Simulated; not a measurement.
# Single-point calculation, with input and output: Ga2AsP

The run: single-point calculation of Ga2AsP (4 atoms in the cell). Method and program: DFT, PBE, plane waves, PAW.

The structure was built on a prototype by a generator; it need not be a known phase. The geometry comes from this level: r2SCAN.

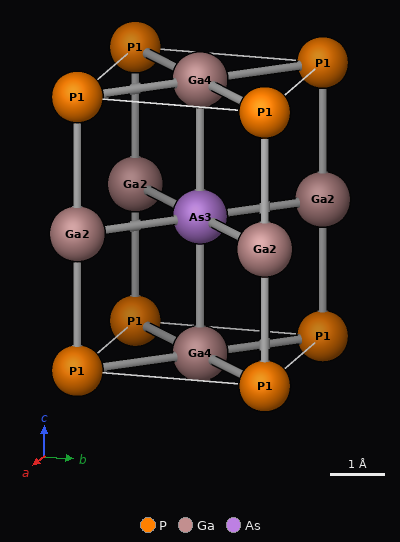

**Figure 1.** The input geometry (ball-and-stick view of the cell of the calculation, seen slightly off an axis; atoms are numbered from 1 in the order of the input).

The input
```yaml
crystal:
  lattice:
    - [3.6705514945, 0.0, 0.0]
    - [0.0, 3.6705514945, 0.0]
    - [0.0, 0.0, 5.3120193956]
  atoms:
    - { symbol: P, position: [0.0, 0.0, 0.0] }
    - { symbol: Ga, position: [0.0, 0.0, 0.5] }
    - { symbol: As, position: [0.5, 0.5, 0.5] }
    - { symbol: Ga, position: [0.5, 0.5, 0.0] }
kpoints:
  mp_grid: { grid: [6, 6, 4] }
hamiltonian:
  xc: pbe
scf:
  occupations: { method: fermi_dirac, width: 0.02 }
  n_extra_bands: 5
  mixing: { beta: 5.0 }
  max_iter: 71
output:
  forces: true
  stress: true
  eigenvalues: true
```

Machine: 4 threads of AMD EPYC (Zen 5), 64 GiB of memory available, shared host.

Run as:
```bash
dft run input.yaml --threads 4 --pin off --max-ram 3686MiB --backend cpu --events-out ev --progress --plain --runs-dir out
```

The program's output
```
Error: invalid value for `scf.mixing.beta`: must be finite and in (0, 1]; got 5
```

Outcome

- outcome: refused by the program
- space group (tolerance 0.01 Å): P4/mmm (123)

Some settings of this run were drawn to be unusual or wrong. The program refused the input: “invalid value for `scf.mixing.beta`: must be finite and in (0, 1]; got 5”

The run behind this (4 atoms in its input) lasted 0.01 s of wall time on 4 threads of AMD EPYC 9R45 (Zen 5). The machine was shared, so the time is rough. The program was a development build.
